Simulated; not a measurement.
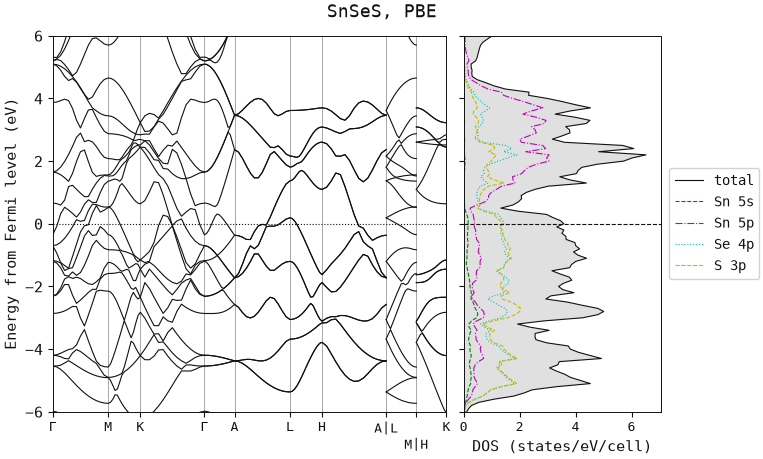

Band structure and density of states. Energies are counted from the Fermi level. The partial curves are projected on Löwdin-orthogonalised atomic shells.

> Which Bravais lattice do the labels of the path belong to?

A hexagonal (primitive) lattice: the path Γ–M–K–Γ–A–L–H–A|L–M|H–K runs through the special points of its Brillouin zone.

This input was run:

```
crystal:
  lattice:
    - [4.6582396614, 0.0, 0.0]
    - [-2.3291198307, 4.0341538837, 0.0]
    - [0.0, 0.0, 7.4258364278]
  atoms:
    - { symbol: Sn, position: [0.0, 0.0, 0.0] }
    - { symbol: Sn, position: [0.0, 0.0, 0.5] }
    - { symbol: Se, position: [0.3333333333, 0.6666666667, 0.75] }
    - { symbol: Se, position: [0.6666666667, 0.3333333333, 0.25] }
    - { symbol: S, position: [0.3333333333, 0.6666666667, 0.25] }
    - { symbol: S, position: [0.6666666667, 0.3333333333, 0.75] }
basis:
  ecutwfc: 420
kpoints:
  mp_grid: { grid: [12, 12, 6] }
  band_path:
    path:
      - [[0.0, 0.0, 0.0], [0.5, 0.0, 0.0], [0.33333333, 0.33333333, 0.0], [0.0, 0.0, 0.0], [0.0, 0.0, 0.5], [0.5, 0.0, 0.5], [0.33333333, 0.33333333, 0.5], [0.0, 0.0, 0.5]]
      - [[0.5, 0.0, 0.5], [0.5, 0.0, 0.0]]
      - [[0.33333333, 0.33333333, 0.5], [0.33333333, 0.33333333, 0.0]]
    npoints: 14
hamiltonian:
  xc: pbe
scf:
  occupations: { method: gaussian, width: 0.1 }
  n_extra_bands: 15
output:
  forces: true
  stress: true
  eigenvalues: true
  populations: true
  dos: { projected: true, de: 0.02, nscf_kmesh: { grid: [15, 15, 8] } }
  bader: true
  write_density: true
  write_potential: true
  elf: true
  volumetric_format: npy
```

Launched with:
```bash
dft run input.yaml --threads 1 --pin off --max-ram 2560MiB --backend cpu --events-out ev --progress --plain --runs-dir out
```

> Metal, semiconductor or insulator?

A metal: 4 bands cross the Fermi level along this path.

The structure is an invented one, so it need not be a known or stable phase.

Timing: the PBE single point behind this (6 atoms in its input) took 77 s on one thread of Intel Xeon 6975P-C (Granite Rapids), with a peak memory of 0.86 GiB. The host was shared with other jobs. The program was a development build.
